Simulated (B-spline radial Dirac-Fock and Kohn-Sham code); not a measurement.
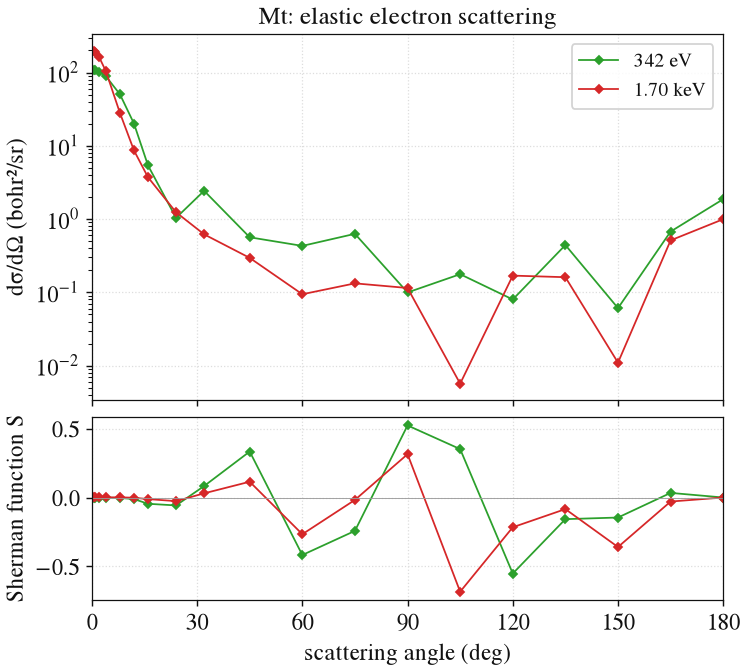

Differential cross section for elastic electron scattering and the Sherman function against angle at 342 eV and 1.70 keV, computed at the marked angles. It refers to atomic Mt. The calculation used Dirac partial waves in the static Dirac–Fock field with Furness–McCarthy exchange, no polarisation or absorption (a radial B-spline solver).

> How polarised can the scattered electrons become at 342 eV?

The Sherman function reaches −0.55 near 120° on this grid. Near a deep minimum it can peak far higher between the marked angles.

> By what factor does the cross section at 342 eV drop from 0° to 180°?

From 108 to 1.9 bohr²/sr, a factor of 58.

> What does this calculation give for the integrated and first transport cross sections at 342 eV, and for the share scattered backwards?

14.2 and 3.97 bohr²; 9.9 % goes into the backward hemisphere.

> Where are the minima at 342 eV?

Near 24° (1.0 bohr²/sr), 60° (0.43 bohr²/sr), 90° (0.10 bohr²/sr), 120° (0.080 bohr²/sr) and 150° (0.061 bohr²/sr), to the spacing of the grid.
